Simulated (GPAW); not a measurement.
## Screening of a field by 1T-BiTeI monolayer

How does 1T-BiTeI monolayer screen a perpendicular field?

Method: GPAW, PAW setups; layer in a repeated cell with vacuum, relaxation of atoms and in-plane cell, in the first sound run; inputs show where later runs differ, in GPAW 26.7.0.

**1. Starting point**

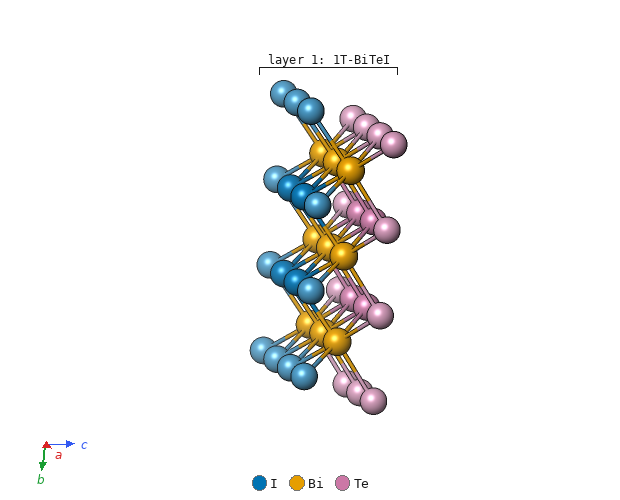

The starting structure, seen from the side, with the c axis across the page (iodine blue, bismuth orange, tellurium pink). 2×2×1 cells are drawn. Some periodic images of atoms are drawn too.

The cell holds 3 atoms: 1 I, 1 Bi and 1 Te. Its edges and angles: a = 4.377 Å, b = 4.377 Å, c = 21.226 Å, α = 90.0°, β = 90.0°, γ = 120.0°. Vacuum lies along c.

**2. Relaxing the atoms**

Forces are removed first; all later runs use this geometry.

Contents of run.py:

```python
import json
import numpy as np
from ase import Atoms
from ase.filters import FrechetCellFilter
from ase.optimize import BFGS
from gpaw import GPAW, PW

slab = Atoms(
    ['I', 'Bi', 'Te'],
    positions=[
        [2.18863, 1.26360, 9.00000],
        [0.00000, 0.00000, 10.68506],
        [-0.00000, 2.52721, 12.22565]],
    cell=[[4.37725, 0.0, 0.0], [-2.18862, 3.79081, 0.0], [0.0, 0.0, 21.2256]],
    pbc=[True, True, True])

slab.calc = GPAW(mode=PW(600), xc='PBE', kpts={'size': (9, 9, 1), 'gamma': True},
                 occupations={'name': 'fermi-dirac', 'width': 0.05}, nbands='160%',
                 convergence={'density': 1e-05}, maxiter=200,
                 symmetry={'tolerance': 1e-3}, txt='slab.txt')
result = {}
# The in-plane cell is free; stress needs a cell that repeats along all three vectors
path = []
opt = BFGS(FrechetCellFilter(slab, mask=[1, 1, 0, 0, 0, 1]), maxstep=0.2)
opt.attach(lambda: path.append((slab.get_potential_energy(), slab.positions.tolist(), slab.get_forces().tolist())))
result['relaxed'] = bool(opt.run(fmax=0.02, steps=45))
result['path'] = path
result['cell'] = slab.cell.tolist()
print('in-plane lattice', slab.cell.cellpar().round(4)[[0, 1, 5]])
energy = slab.get_potential_energy()
fermi = slab.calc.get_fermi_level()
v = slab.calc.get_electrostatic_potential().mean((0, 1)) - fermi
n = slab.calc.get_pseudo_density().mean((0, 1))
L = slab.cell[2, 2]
z = np.arange(len(v)) * L / len(v)
low, high = slab.positions[:, 2].min(), slab.positions[:, 2].max()
below, above = np.interp([low - 6.8, high + 6.8], z, v)
slopes = [np.interp(x, z, np.gradient(v, z)) for x in (low - 6.8, high + 6.8)]
eps = np.array([[slab.calc.get_eigenvalues(k, s) for k in range(len(slab.calc.get_ibz_k_points()))]
                for s in range(slab.calc.get_number_of_spins())]) - fermi
top, bottom = eps[eps < 0].max(), eps[eps > 0].min()
dipole = slab.get_dipole_moment()[2]
print(f'energy {energy:.4f} eV, Fermi level {fermi:.4f} eV, dipole {dipole:.5f} e A')
print(f'potential 6.8 A off the faces, from the Fermi level: lower {below:.4f} eV, upper {above:.4f} eV')
print(f'slope of the potential there: lower {slopes[0]:.5f}, upper {slopes[1]:.5f} eV/A')
print(f'nearest levels on the mesh: {top:.4f} and {bottom:.4f} eV')
print('magnetic moment', round(slab.get_magnetic_moment(), 3))
result.update(energy=energy, fermi=fermi, dipole=dipole, below=below, above=above, slopes=slopes, edges=[top, bottom],
              z=z.tolist(), v=v.tolist(), n=n.tolist(), positions=slab.positions.tolist(),
              forces=slab.get_forces(apply_constraint=False).tolist(), moments=slab.get_magnetic_moments().tolist())
json.dump(result, open('result.json', 'w'))
```

On the command line:

```sh
OMP_NUM_THREADS=1 OPENBLAS_NUM_THREADS=1 python run.py
```

Output:

```text
Step          Energy          fmax
BFGS:    0       -9.975455        1.971479
BFGS:    1      -10.117736        1.633387
BFGS:    2      -10.411109        0.516927
BFGS:    3      -10.427402        0.300284
BFGS:    4      -10.432512        0.271110
BFGS:    5      -10.440165        0.316707
BFGS:    6      -10.452113        0.300934
BFGS:    7      -10.462887        0.285257
BFGS:    8      -10.469968        0.319510
BFGS:    9      -10.473980        0.242524
BFGS:   10      -10.476240        0.146140
BFGS:   11      -10.477681        0.055563
BFGS:   12      -10.478052        0.012777
in-plane lattice [  4.4186   4.4186 119.9999]
energy -10.4781 eV, Fermi level -1.9710 eV, dipole 0.04794 e A
potential 6.8 A off the faces, from the Fermi level: lower 5.0751 eV, upper 4.9817 eV
slope of the potential there: lower 0.02426, upper 0.02423 eV/A
nearest levels on the mesh: -0.8101 and 0.7001 eV
magnetic moment 0.0
```

Wall time 13 min (1 thread of Arm Neoverse V1, shared host); peak memory 0.5 GiB.

Numbers from this step:

```yaml
dipole_along_the_normal: 0.04794 e·Å
levels_nearest_the_fermi_level_on_the_mesh: -0.8101, 0.7001 eV from the Fermi level
```

Electrostatic potential energy of an electron (without an applied field's), less the Fermi level, planar mean against z:

```csv
z (Å),"electrostatic potential energy of an electron (without an applied field's), less the Fermi level, planar mean (eV)"
0,5.03
2,5.08
4,5.13
6,5.16
8,-0.469
10,-2.04
12,-6.70
14,4.26
16,4.90
18,4.95
20,5.00
```

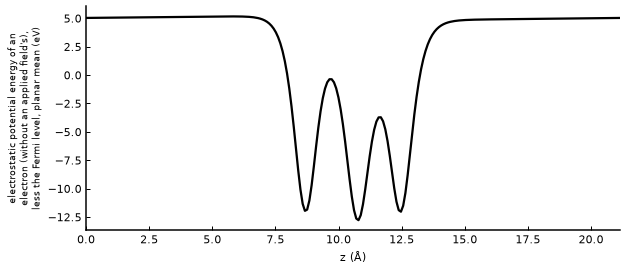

Electrostatic potential energy of an electron (without an applied field's), less the Fermi level, planar mean, plotted against z.

The pseudo valence density, planar mean oscillates, so the rows of the table below give means over windows of 2 Å about each position, cut where the curve ends. Its maxima inside the range that stand out by 2 % of the span (Å: e/Å³): 8.1: 0.224, 9.2: 0.253, 10.8: 0.874, 12.9: 0.195. Its minima: 8.7: 0.111, 9.7: 0.187, 12.6: 0.0875.

The pseudo valence density, planar mean by z; means over each step:

```csv
z (Å),"pseudo valence density, planar mean (e/Å³)"
4,7.1e-6
6,0.00272
8,0.127
10,0.394
12,0.249
14,0.0544
16,2.9e-4
18,1.1e-6
```

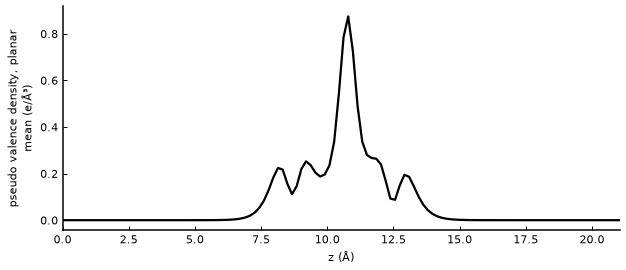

Pseudo valence density, planar mean, plotted against z.

The relaxation lowered the energy of the cell by 0.503 eV (energies extrapolated to zero smearing; the optimiser's log prints free energies). The largest force left on a free atom is 0.013 eV/Å.

**3. The slab's potential**

With the geometry fixed, the planar mean of the potential gives the vacuum level on each side.

This step: GPAW, PAW setups; slab in vacuum (GPAW 26.7.0).

The cell differs from the one that the last finished run ended in (c 21.226 → 21.772 Å).

run.py: that of step 2 with these lines changed.

```diff
@@ -3,4 +3,2 @@
 from ase import Atoms
-from ase.filters import FrechetCellFilter
-from ase.optimize import BFGS
 from gpaw import GPAW, PW
@@ -10,21 +8,14 @@
     positions=[
-        [2.18863, 1.26360, 9.00000],
-        [0.00000, 0.00000, 10.68506],
-        [-0.00000, 2.52721, 12.22565]],
-    cell=[[4.37725, 0.0, 0.0], [-2.18862, 3.79081, 0.0], [0.0, 0.0, 21.2256]],
-    pbc=[True, True, True])
+        [2.20931, 1.27554, 9.00000],
+        [0.00000, 0.00000, 11.06936],
+        [-0.00000, 2.55109, 12.77241]],
+    cell=[[4.41861, -0.0, 0.0], [-2.2093, 3.82663, 0.0], [0.0, 0.0, 21.7724]],
+    pbc=[True, True, False])
 
-slab.calc = GPAW(mode=PW(600), xc='PBE', kpts={'size': (9, 9, 1), 'gamma': True},
+slab.calc = GPAW(mode=PW(400), xc='PBE', kpts={'size': (9, 9, 1), 'gamma': True},
                  occupations={'name': 'fermi-dirac', 'width': 0.05}, nbands='160%',
                  convergence={'density': 1e-05}, maxiter=200,
+                 poissonsolver={'dipolelayer': 'xy'},
                  symmetry={'tolerance': 1e-3}, txt='slab.txt')
 result = {}
-# The in-plane cell is free; stress needs a cell that repeats along all three vectors
-path = []
-opt = BFGS(FrechetCellFilter(slab, mask=[1, 1, 0, 0, 0, 1]), maxstep=0.2)
-opt.attach(lambda: path.append((slab.get_potential_energy(), slab.positions.tolist(), slab.get_forces().tolist())))
-result['relaxed'] = bool(opt.run(fmax=0.02, steps=45))
-result['path'] = path
-result['cell'] = slab.cell.tolist()
-print('in-plane lattice', slab.cell.cellpar().round(4)[[0, 1, 5]])
 energy = slab.get_potential_energy()
```

Output:

```text
energy -10.4235 eV, Fermi level -2.0487 eV, dipole 0.03429 e A
potential 6.8 A off the faces, from the Fermi level: lower 5.2145 eV, upper 4.8457 eV
slope of the potential there: lower 0.00004, upper 0.00004 eV/A
nearest levels on the mesh: -0.8113 and 0.7010 eV
magnetic moment 0.0
```

The job ended after 41 s (1 thread; peak memory 0.25 GiB).

Numbers from this step:

| Property | Result |
| --- | --- |
| dipole along the normal | 0.03429 e·Å |
| levels nearest the Fermi level on the mesh | -0.8113, 0.7010 eV from the Fermi level |
| upper work function | 4.846 eV |
| lower work function | 5.214 eV |
| upper ionisation energy | 5.657 eV |

Table of electrostatic potential energy of an electron (without an applied field's), less the Fermi level, planar mean by z:

```csv
z (Å),"electrostatic potential energy of an electron (without an applied field's), less the Fermi level, planar mean (eV)"
0,5.03
2,5.21
4,5.21
6,5.21
8,2.81
10,-0.383
12,-3.81
14,3.44
16,4.84
18,4.85
20,4.85
```

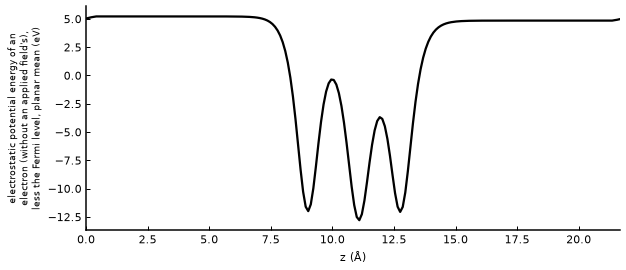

Electrostatic potential energy of an electron (without an applied field's), less the Fermi level, planar mean against z.

The pseudo valence density, planar mean oscillates, so the rows of the table below give means over windows of 1 Å about each position, cut where the curve ends. Its maxima inside the range that stand out by 2 % of the span (Å: e/Å³): 8.5: 0.229, 9.5: 0.252, 11.0: 0.847, 13.3: 0.198. Its minima: 8.9: 0.119, 10.2: 0.191, 12.9: 0.0848.

Table of pseudo valence density, planar mean by z; means over each step:

```csv
z (Å),"pseudo valence density, planar mean (e/Å³)"
5,2.4e-5
6,4.7e-4
7,0.00908
8,0.115
9,0.179
10,0.223
11,0.625
12,0.283
13,0.146
14,0.0700
15,0.00526
16,3.3e-4
17,2.1e-5
```

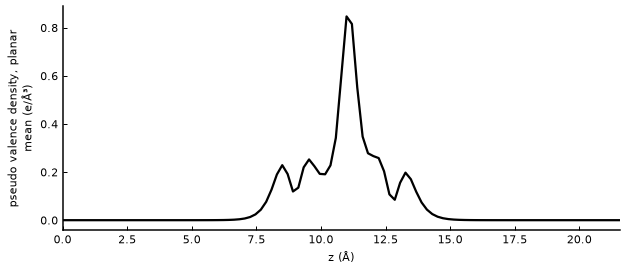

Pseudo valence density, planar mean, plotted against z.

The layer is gapped, so the Fermi level lies somewhere inside the gap, set by smearing and numerics, and these work functions are no property of the material; the band edges below the vacuum level are. The potential is flat to 3.9e-5 eV/Å where it is read, so the vacuum is wide enough.

**4. In a field**

A uniform field along the normal polarises the slab; the atoms stay fixed, so this is the electronic response alone.

run.py: that of step 3 with these lines changed.

```diff
@@ -4,2 +4,3 @@
 from gpaw import GPAW, PW
+from gpaw.external import ConstantElectricField
 
@@ -18,2 +19,3 @@
                  poissonsolver={'dipolelayer': 'xy'},
+                 external=ConstantElectricField(-0.2, [0, 0, 1]),
                  symmetry={'tolerance': 1e-3}, txt='slab.txt')
```

Output:

```text
energy -10.4278 eV, Fermi level -2.0637 eV, dipole -0.07824 e A
potential 6.8 A off the faces, from the Fermi level: lower 4.6310 eV, upper 5.4687 eV
slope of the potential there: lower -0.00008, upper -0.00009 eV/A
nearest levels on the mesh: -0.8159 and 0.7064 eV
magnetic moment 0.0
```

Run time: 2 min. Hardware: 1 thread; peak memory 0.39 GiB.

This step gave:

* dipole along the normal: -0.07824 e·Å
* levels nearest the Fermi level on the mesh: -0.8159, 0.7064 eV from the Fermi level
* potential below the slab, the applied field's own ramp left out: 4.631 eV from the Fermi level
* potential above the slab, the applied field's own ramp left out: 5.469 eV from the Fermi level

Electrostatic potential energy of an electron (without an applied field's), less the Fermi level, planar mean against z:

```csv
z (Å),"electrostatic potential energy of an electron (without an applied field's), less the Fermi level, planar mean (eV)"
0,5.05
2,4.63
4,4.63
6,4.63
8,2.30
10,-0.550
12,-3.59
14,4.00
16,5.46
18,5.47
20,5.47
```

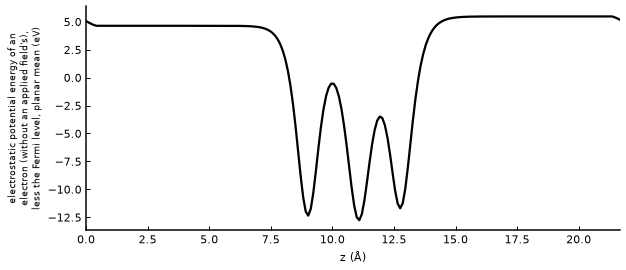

Electrostatic potential energy of an electron (without an applied field's), less the Fermi level, planar mean against z.

Force by atom:

```csv
atom,x (eV/Å),y (eV/Å),z (eV/Å),size
I1,0.0000,0.0000,0.0270,0.0270
Bi2,0.0000,0.0000,-0.0541,0.0541
Te3,0.0000,0.0000,0.0266,0.0266
```

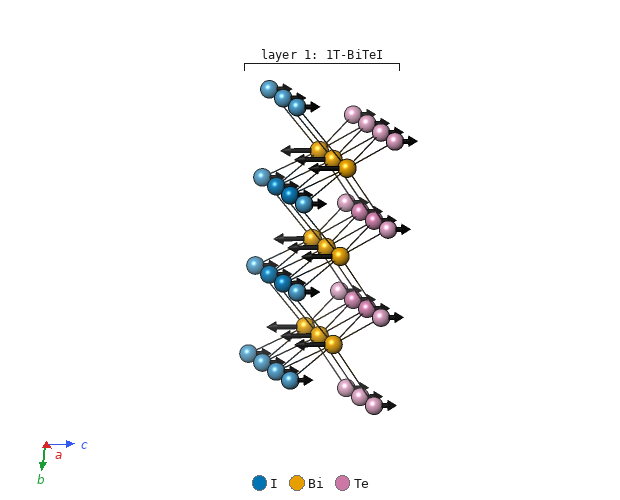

Force as arrows, the longest 0.0541 eV/Å. 2×2×1 cells are drawn. Some periodic images of atoms are drawn too.

The dipole is now -0.0782 e Å, against 0.034 in the run without a field.

**5. In a field**

run.py: that of step 4 with these lines changed.

```diff
@@ -19,3 +19,3 @@
                  poissonsolver={'dipolelayer': 'xy'},
-                 external=ConstantElectricField(-0.2, [0, 0, 1]),
+                 external=ConstantElectricField(-0.1, [0, 0, 1]),
                  symmetry={'tolerance': 1e-3}, txt='slab.txt')
```

Output:

```text
energy -10.4228 eV, Fermi level -2.0558 eV, dipole -0.02186 e A
potential 6.8 A off the faces, from the Fermi level: lower 4.9223 eV, upper 5.1563 eV
slope of the potential there: lower -0.00002, upper -0.00002 eV/A
nearest levels on the mesh: -0.8135 and 0.7039 eV
magnetic moment 0.0
```

It took 2.2 min on 1 thread; peak memory 0.39 GiB.

Numbers from this step:

| Quantity | Value |
| --- | --- |
| dipole along the normal | -0.02186 e·Å |
| levels nearest the Fermi level on the mesh | -0.8135, 0.7039 eV from the Fermi level |
| potential below the slab, the applied field's own ramp left out | 4.922 eV from the Fermi level |
| potential above the slab, the applied field's own ramp left out | 5.156 eV from the Fermi level |

Table of electrostatic potential energy of an electron (without an applied field's), less the Fermi level, planar mean by z:

```csv
z (Å),"electrostatic potential energy of an electron (without an applied field's), less the Fermi level, planar mean (eV)"
0,5.04
2,4.92
4,4.92
6,4.92
8,2.56
10,-0.467
12,-3.70
14,3.72
16,5.15
18,5.16
20,5.16
```

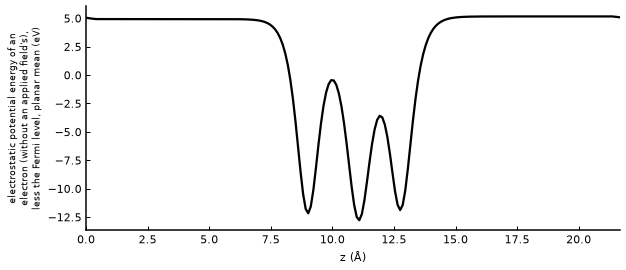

Electrostatic potential energy of an electron (without an applied field's), less the Fermi level, planar mean against z.

The dipole is now -0.0219 e Å, against 0.034 in the run without a field.

**6. In a field**

run.py: that of step 5 with these lines changed.

```diff
@@ -19,3 +19,3 @@
                  poissonsolver={'dipolelayer': 'xy'},
-                 external=ConstantElectricField(-0.1, [0, 0, 1]),
+                 external=ConstantElectricField(-0.05, [0, 0, 1]),
                  symmetry={'tolerance': 1e-3}, txt='slab.txt')
```

Output:

```text
energy -10.4224 eV, Fermi level -2.0519 eV, dipole 0.00630 e A
potential 6.8 A off the faces, from the Fermi level: lower 5.0680 eV, upper 5.0005 eV
slope of the potential there: lower 0.00001, upper 0.00001 eV/A
nearest levels on the mesh: -0.8126 and 0.7023 eV
magnetic moment 0.0
```

Wall time 2.2 min (1 thread); peak memory 0.39 GiB.

The electrostatic potential energy of an electron (without an applied field's), less the Fermi level, planar mean by z:

```csv
z (Å),"electrostatic potential energy of an electron (without an applied field's), less the Fermi level, planar mean (eV)"
0,5.03
1,5.07
2,5.07
3,5.07
4,5.07
5,5.07
6,5.06
7,4.95
8,2.68
9,-12.0
10,-0.425
11,-12.5
12,-3.75
13,-9.52
14,3.58
15,4.91
16,4.99
17,5.00
18,5.00
19,5.00
20,5.00
21,5.00
```

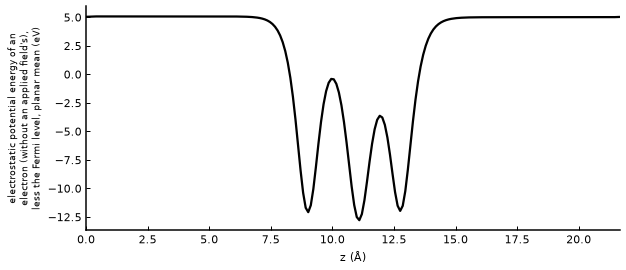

Electrostatic potential energy of an electron (without an applied field's), less the Fermi level, planar mean against z.

**7. Field on**

run.py: that of step 6 with these lines changed.

```diff
@@ -19,3 +19,3 @@
                  poissonsolver={'dipolelayer': 'xy'},
-                 external=ConstantElectricField(-0.05, [0, 0, 1]),
+                 external=ConstantElectricField(0.05, [0, 0, 1]),
                  symmetry={'tolerance': 1e-3}, txt='slab.txt')
```

Output:

```text
energy -10.4259 eV, Fermi level -2.0455 eV, dipole 0.06259 e A
potential 6.8 A off the faces, from the Fermi level: lower 5.3611 eV, upper 4.6910 eV
slope of the potential there: lower 0.00007, upper 0.00007 eV/A
nearest levels on the mesh: -0.8100 and 0.6996 eV
magnetic moment 0.0
```

Elapsed: 2.1 min, on 1 thread; peak memory 0.39 GiB.

Table of electrostatic potential energy of an electron (without an applied field's), less the Fermi level, planar mean by z:

```csv
z (Å),"electrostatic potential energy of an electron (without an applied field's), less the Fermi level, planar mean (eV)"
0,5.03
1,5.36
2,5.36
3,5.36
4,5.36
5,5.36
6,5.35
7,5.23
8,2.94
9,-11.8
10,-0.341
11,-12.5
12,-3.86
13,-9.73
14,3.30
15,4.61
16,4.69
17,4.69
18,4.69
19,4.69
20,4.69
21,4.69
```

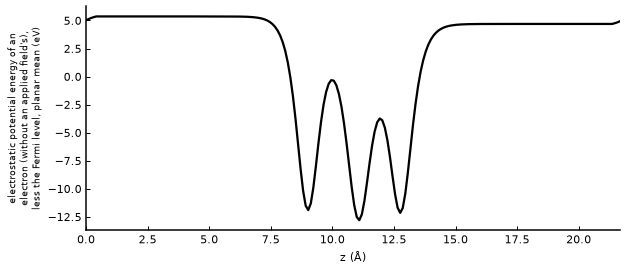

Electrostatic potential energy of an electron (without an applied field's), less the Fermi level, planar mean, plotted against z.

**8. In a field**

run.py: that of step 7 with these lines changed.

```diff
@@ -19,3 +19,3 @@
                  poissonsolver={'dipolelayer': 'xy'},
-                 external=ConstantElectricField(0.05, [0, 0, 1]),
+                 external=ConstantElectricField(0.1, [0, 0, 1]),
                  symmetry={'tolerance': 1e-3}, txt='slab.txt')
```

Output:

```text
energy -10.4297 eV, Fermi level -2.0425 eV, dipole 0.09072 e A
potential 6.8 A off the faces, from the Fermi level: lower 5.5079 eV, upper 4.5366 eV
slope of the potential there: lower 0.00010, upper 0.00010 eV/A
nearest levels on the mesh: -0.8090 and 0.6980 eV
magnetic moment 0.0
```

Run time: 2.2 min. Hardware: 1 thread; peak memory 0.39 GiB.

Electrostatic potential energy of an electron (without an applied field's), less the Fermi level, planar mean against z:

```csv
z (Å),"electrostatic potential energy of an electron (without an applied field's), less the Fermi level, planar mean (eV)"
0,5.02
1,5.51
2,5.51
3,5.51
4,5.51
5,5.51
6,5.50
7,5.38
8,3.07
9,-11.7
10,-0.300
11,-12.6
12,-3.92
13,-9.83
14,3.16
15,4.45
16,4.53
17,4.54
18,4.54
19,4.54
20,4.54
21,4.54
```

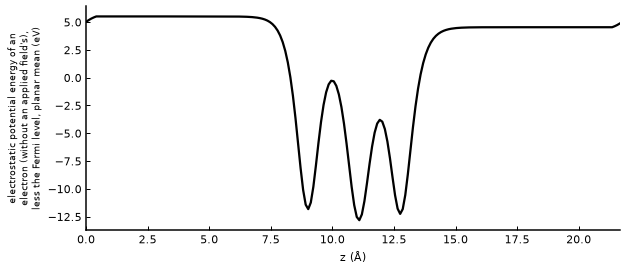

Electrostatic potential energy of an electron (without an applied field's), less the Fermi level, planar mean, plotted against z.

The dipole is now 0.0907 e Å, against 0.034 in the run without a field.

**9. Field on**

run.py: that of step 8 with these lines changed.

```diff
@@ -19,3 +19,3 @@
                  poissonsolver={'dipolelayer': 'xy'},
-                 external=ConstantElectricField(0.1, [0, 0, 1]),
+                 external=ConstantElectricField(0.2, [0, 0, 1]),
                  symmetry={'tolerance': 1e-3}, txt='slab.txt')
```

Output:

```text
energy -10.4416 eV, Fermi level -2.0375 eV, dipole 0.14695 e A
potential 6.8 A off the faces, from the Fermi level: lower 5.8027 eV, upper 4.2294 eV
slope of the potential there: lower 0.00016, upper 0.00016 eV/A
nearest levels on the mesh: -0.8065 and 0.6949 eV
magnetic moment 0.0
```

It took 2.2 min on 1 thread; peak memory 0.39 GiB.

The dipole is now 0.147 e Å, against 0.034 in the run without a field.

(Continued in part 2 of 2.)

[Logs are printed without paths, hosts, clocks, repeated set-up lines and the standing remarks that a program may print on its own settings, such as how far it seeks lower states.]

[Hosts, paths, dates, database ids (printed as entryN), source tags and the programs' standing remarks are cut or masked in the printed files.]
